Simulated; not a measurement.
## Energy and gradient calculation, with input and output: C3F6

- system: C3F6, SMILES FC(F)=C(F)C(F)(F)F
- method: HF/STO-3G, RHF

The geometry comes from this level: PBE0-D4/def2-TZVP. Figures and captions count atoms from 1; the log counts them from 0 in places.

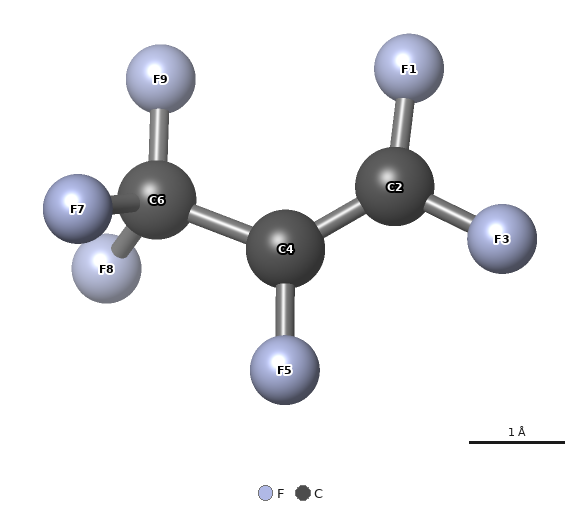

**Figure 1.** The input geometry (ball-and-stick view, seen at a tilt; atoms are numbered from 1 in the order of the input).

## Input file
```yaml
crystal:
  periodic: [false, false, false]
  atoms:
    - {symbol: F, position_ang: [2.023520, -0.271130, 0.593250]}
    - {symbol: C, position_ang: [1.311770, -0.079850, -0.478440]}
    - {symbol: F, position_ang: [2.048190, -0.035240, -1.552840]}
    - {symbol: C, position_ang: [-0.006940, 0.057990, -0.514960]}
    - {symbol: F, position_ang: [-0.607110, 0.248910, -1.687470]}
    - {symbol: C, position_ang: [-0.955770, 0.025720, 0.641250]}
    - {symbol: F, position_ang: [-1.850240, -0.954150, 0.485310]}
    - {symbol: F, position_ang: [-1.637730, 1.171760, 0.718770]}
    - {symbol: F, position_ang: [-0.325700, -0.164010, 1.795120]}
basis:
  gaussian:
    orbitals: STO-3G
hamiltonian:
  xc: hf
accuracy: high
output: {forces: true, orbitals: {seedname: orbitals}}
```

Launch command:
```bash
dft run molecule.yaml --threads 1 --pin off --max-ram 3480MiB --events-out events.jsonl --progress --plain --runs-dir runs
```

## Output
```
Functional definition: HF
  name "HF"
  exchange = exact_x
  correlation = 0
1004 factors; integrals over basis functions are off by at most 4.8e-8 eV
mean field evaluation 1: about -19049.4513 eV, gradient 5.1e1 eV
mean field evaluation 2: about -19049.8695 eV, gradient 5.1e1 eV
mean field evaluation 4: about -19058.6485 eV, gradient 3.3e0 eV
mean field evaluation 8: about -19058.7011 eV, gradient 2.6e-4 eV
mean field -19058.70112801 eV, -700.3943480027 hartree, gradient 2.1e-8 eV, S^2 0.000000; 0 other end points of the search recorded, 0 dependent functions left out
the calculation of the forces begins
reference -19058.70112801 eV, -700.3943480027 hartree; 36, 36 occupied and 9, 9 virtual orbitals, 1004 factors
Total energy: -19058.70112801 eV, -700.3943480027 hartree
Atom 0 at     2.023520    -0.271130     0.593250 Å, force     1.594381    -0.466996     2.750655 eV/Å
Atom 1 at     1.311770    -0.079850    -0.478440 Å, force    -2.699513     0.250032     0.213412 eV/Å
Atom 2 at     2.048190    -0.035240    -1.552840 Å, force     1.770022     0.117157    -2.671313 eV/Å
Atom 3 at    -0.006940     0.057990    -0.514960 Å, force     1.839154    -0.134479    -0.471035 eV/Å
Atom 4 at    -0.607110     0.248910    -1.687470 Å, force    -1.050365     0.342920    -2.126910 eV/Å
Atom 5 at    -0.955770     0.025720     0.641250 Å, force     0.242233    -0.006985    -0.166980 eV/Å
Atom 6 at    -1.850240    -0.954150     0.485310 Å, force    -1.850529    -2.127587    -0.347442 eV/Å
Atom 7 at    -1.637730     1.171760     0.718770 Å, force    -1.391156     2.473035     0.157633 eV/Å
Atom 8 at    -0.325700    -0.164010     1.795120 Å, force     1.545774    -0.447096     2.661980 eV/Å
Dipole moment:     0.187738    -0.016086    -0.026154 e Å
```

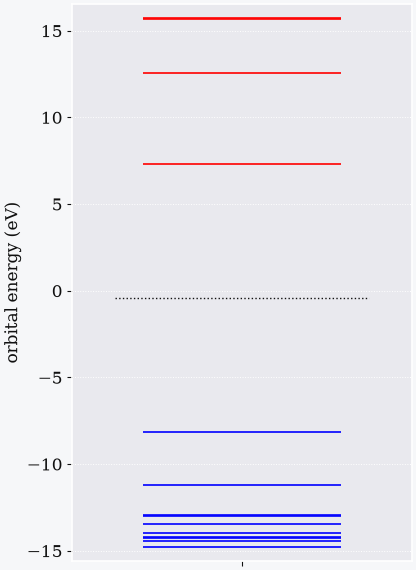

**Figure 2.** Orbital energies near the frontier; the dotted line parts filled from empty levels, and levels within 0.02 eV of each other stand side by side. Highest filled −8.14 eV, lowest empty 7.30 eV, 15.44 eV apart.

## Summary

| quantity | value |
| --- | --- |
| outcome | converged |
| total energy | −700.394348 hartree |
| basis functions | 45 |
| largest force | 3.213 eV/Å |
| SCF solution under orbital rotations | stable |
| HOMO | −8.14 eV |
| LUMO | 7.30 eV |
| dipole moment | 0.91 D |
| hardware | 1 thread of Arm Neoverse V2, 24 GiB of memory available, shared host |
| wall time | 1.6 s |
| peak memory | 0.12 GiB |
